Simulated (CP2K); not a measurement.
**HBr (hydrogen bromide) at MN15-L/TZVP-MOLOPT-SCAN-GTH (core potential, ngrids 5)**

What is the vertical ionisation energy of HBr (hydrogen bromide) at MN15-L/TZVP-MOLOPT-SCAN-GTH (core potential, ngrids 5)? 

The results are computed with CP2K 2026.2.

2 further runs of the same task are left out: 2 set aside as unsound or not needed. Runs told in other sessions of the task aren't counted.

## (1) The system as given

The species is HBr (2 atoms), meant as a singlet with charge 0. As SMILES, `Br`. Geometry: relaxed at PBE0-D4/def2-TZVP.

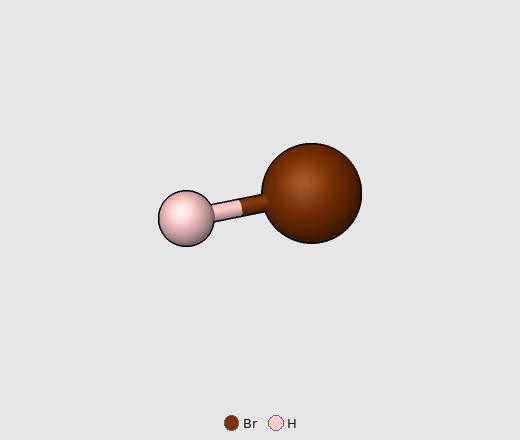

Viewed from a chosen angle; bromine brown, hydrogen pink.

## (2) A single-point energy at MN15-L/TZVP-MOLOPT-SCAN-GTH (core potential, ngrids 5)

molecule.xyz reads:

```xyz
2

Br    -0.603220     0.217960    -0.305050
H      0.603220    -0.217960     0.305050
```

job.inp reads:

```
&GLOBAL
   PROJECT_NAME job
   RUN_TYPE ENERGY
   PRINT_LEVEL MEDIUM
&END GLOBAL

&FORCE_EVAL
   METHOD QUICKSTEP
   &DFT
      BASIS_SET_FILE_NAME BASIS_MOLOPT_UZH
      POTENTIAL_FILE_NAME POTENTIAL_UZH
      CHARGE 0
      MULTIPLICITY 1
      &QS
         METHOD GPW
         EPS_DEFAULT 1.0E-10
      &END QS
      &MGRID
         CUTOFF 500
         REL_CUTOFF 40
         NGRIDS 5
      &END MGRID
      &POISSON
         PERIODIC NONE
         POISSON_SOLVER MULTIPOLE
      &END POISSON
      &SCF
         SCF_GUESS ATOMIC
         EPS_SCF 1.0E-07
         MAX_SCF 100
         ADDED_MOS 10
         &DIAGONALIZATION
            ALGORITHM STANDARD
         &END DIAGONALIZATION
         &MIXING
            METHOD PULAY_MIXING
            ALPHA 0.3
            NBUFFER 4
         &END MIXING
      &END SCF
      &XC
         &XC_FUNCTIONAL
            &MGGA_X_MN15_L
            &END MGGA_X_MN15_L
            &MGGA_C_MN15_L
            &END MGGA_C_MN15_L
         &END XC_FUNCTIONAL
      &END XC
      &PRINT
         &MOMENTS
            PERIODIC F
            REFERENCE COM
            MAX_MOMENT 1
         &END MOMENTS
         &MO ON
            ENERGIES T
            OCCUPATION_NUMBERS T
            NDIGITS 6
            &EACH
               QS_SCF 0
            &END EACH
            ADD_LAST NUMERIC
         &END MO
         &HIRSHFELD OFF
         &END HIRSHFELD
      &END PRINT
   &END DFT
   &SUBSYS
      &CELL
         ABC [angstrom] 8.2 7.4 7.6
         PERIODIC NONE
      &END CELL
      &TOPOLOGY
         COORD_FILE_NAME molecule.xyz
         COORD_FILE_FORMAT XYZ
         &CENTER_COORDINATES
         &END CENTER_COORDINATES
      &END TOPOLOGY
      &KIND Br
         BASIS_SET TZVP-MOLOPT-SCAN-GTH-q7
         POTENTIAL GTH-SCAN-q7
      &END KIND
      &KIND H
         BASIS_SET TZVP-MOLOPT-SCAN-GTH-q1
         POTENTIAL GTH-SCAN-q1
      &END KIND
   &END SUBSYS
&END FORCE_EVAL
```

Command:

```
$ OMP_NUM_THREADS=1 cp2k.psmp job.inp > job.out
```

Standard output:

```text
CP2K| version string:                                       CP2K version 2026.2
[...]
 GLOBAL| Method name                                                        CP2K
[...]
 GLOBAL| Run type                                                         ENERGY
[...]
 DFT| Spin restricted Kohn-Sham (RKS) calculation                            RKS
 DFT| Multiplicity                                                             1
[...]
 DFT| Charge                                                                   0
[...]
 FUNCTIONAL| MGGA_X_MN15_L:
[...]
 FUNCTIONAL| MGGA_C_MN15_L:
[...]
 QS| Method:                                                                 GPW
[...]
 QS| Density cutoff [a.u.]:                                                250.0
[...]
 QS| Relative density cutoff [a.u.]:                                        20.0
[...]
                             - Atoms:                                          2
[...]
                             - Spherical basis functions:                     23
[...]
 Number of electrons:                                                          8
[...]
     1 NoMix/Diag. 0.30E+00    1.1     0.96081651       -13.9238284303 -1.39E+01
[...]
    14 Pulay/Diag. 0.30E+00    1.2     0.00000010       -13.9924000343 -1.27E-07
  *** SCF run converged in    14 steps ***
[...]
  Overlap energy of the core charge distribution:               0.00000122503973
  Self energy of the core charge distribution:                -29.41080655089644
  Core Hamiltonian energy:                                      6.67388174519521
  Hartree energy:                                              11.62424388632465
  Exchange-correlation energy:                                 -2.87972034001286
  Total energy:                                               -13.99240003434971
[...]
                     Mulliken Population Analysis
 #  Atom  Element  Kind  Atomic population                           Net charge
       1     Br       1          7.100073                             -0.100073
       2     H        2          0.899927                              0.100073
 # Total charge                              8.000000                 -0.000000
[...]
  Dipole moment [Debye]
    X=  0.7655370E+00 Y= -0.2785191E+00 Z=  0.3878946E+00  Total=      0.9022649
 ENERGY| Total FORCE_EVAL ( QS ) energy [hartree]            -13.992400034349707
[...]
```

Wall time 17 s (1 thread of Arm Neoverse V1, shared host); peak memory 0.82 GiB.

## (3) The doublet cation, same level

molecule.xyz is that of step 2.

run.inp reads:

```
&global
  project run
  run_type ENERGY
  print_level MEDIUM
&end
&force_eval
  method QS
  &dft
    basis_set_file_name BASIS_MOLOPT_UZH
    potential_file_name POTENTIAL_UZH
    charge 1
    multiplicity 2
    lsd T
    &qs
      method GPW
      eps_default 1.0E-10
    &end
    &mgrid
      cutoff 500
      rel_cutoff 40
      ngrids 5
    &end
    &poisson
      periodic NONE
      poisson_solver MULTIPOLE
    &end
    # SCF settings
    &scf
      scf_guess ATOMIC
      eps_scf 1.0E-05
      max_scf 40
      &ot ON
        minimizer DIIS
        preconditioner FULL_ALL
      &end
      &outer_scf
        eps_scf 1.0E-05
        max_scf 2
      &end
    &end
    # functional
    &xc
      &xc_functional
        &mgga_x_mn15_l
        &end
        &mgga_c_mn15_l
        &end
      &end
    &end
    &print
      &moments
        periodic F
        reference COM
        max_moment 1
      &end
      &mo_cubes
        nlumo 2
        nhomo -1
        write_cube F
      &end
      &hirshfeld OFF
      &end
    &end
  &end
  # structure
  &subsys
    &cell
      abc [angstrom] 8.2 7.4 7.6
      periodic NONE
    &end
    &topology
      coord_file_name molecule.xyz
      coord_file_format XYZ
      &center_coordinates
      &end
    &end
    &kind Br
      basis_set TZVP-MOLOPT-SCAN-GTH-q7
      potential GTH-SCAN-q7
    &end
    &kind H
      basis_set TZVP-MOLOPT-SCAN-GTH-q1
      potential GTH-SCAN-q1
    &end
  &end
&end
```

Command:

```
$ OMP_NUM_THREADS=1 cp2k.psmp -i run.inp -o run.out
```

Standard output:

```text
CP2K| version string:                                       CP2K version 2026.2
[...]
 GLOBAL| Method name                                                        CP2K
[...]
 GLOBAL| Run type                                                         ENERGY
[...]
 DFT| Spin unrestricted (spin-polarized) Kohn-Sham calculation               UKS
 DFT| Multiplicity                                                             2
[...]
 DFT| Charge                                                                   1
[...]
 FUNCTIONAL| MGGA_X_MN15_L:
[...]
 FUNCTIONAL| MGGA_C_MN15_L:
[...]
 QS| Method:                                                                 GPW
[...]
 QS| Density cutoff [a.u.]:                                                250.0
[...]
 QS| Relative density cutoff [a.u.]:                                        20.0
[...]
                             - Atoms:                                          2
[...]
                             - Spherical basis functions:                     23
[...]
 Number of electrons:                                                          4
[...]
     1 OT DIIS     0.15E+00    2.1     0.09133204       -13.3166375432 -1.33E+01
[...]
    32 OT DIIS     0.15E+00    2.4     0.00000187       -13.5573264063 -1.58E-08
  *** SCF run converged in    32 steps ***
[...]
  Overlap energy of the core charge distribution:               0.00000122503973
  Self energy of the core charge distribution:                -29.41080655089644
  Core Hamiltonian energy:                                      6.40662396332226
  Hartree energy:                                              12.01999250492605
  Exchange-correlation energy:                                 -2.57313754868416
  Total energy:                                               -13.55732640629256
[...]
                     Mulliken Population Analysis
 #  Atom  Element  Kind  Atomic population (alpha,beta) Net charge  Spin moment
       1     Br       1         3.623895     2.589670     0.786435     1.034225
       2     H        2         0.376105     0.410330     0.213565    -0.034225
 # Total charge and spin        4.000000     3.000000     1.000000     1.000000
[...]
  Dipole moment [Debye]
    X=  0.1276504E+01 Y= -0.4626293E+00 Z=  0.6458944E+00  Total=      1.5035515
[...]
 HOMO - LUMO gap [eV] :    1.049156
 ENERGY| Total FORCE_EVAL ( QS ) energy [hartree]            -13.557326406292562
[...]
```

Run time: 77 s. Hardware: 1 thread of Arm Neoverse V1, shared host; peak memory 0.8 GiB.

## (4) Summary of results

Level: MN15-L/TZVP-MOLOPT-SCAN-GTH (core potential, ngrids 5).

| quantity | value |
| --- | --- |
| singlet HBr: total energy | -13.99240 Eh |
| singlet HBr: dipole moment | 0.90 D |
| singlet HBr: HOMO energy | -7.76 eV |
| singlet HBr: LUMO energy | -0.11 eV |
| singlet HBr: HOMO–LUMO gap | 7.64 eV |
| doublet cation: total energy | -13.55733 Eh |
| doublet cation: HOMO energy (highest over α and β) | -16.46 eV |
| doublet cation: LUMO energy (lowest over α and β) | -15.41 eV |
| doublet cation: ⟨S²⟩ | 0.754 |
| vertical ionisation energy (to the doublet cation) | 11.839 eV |

In words: The vertical ionisation energy comes to 11.84 eV (273 kcal/mol). −ε(HOMO) before ionisation, 7.76 eV, is 4.08 eV below this ionisation energy.
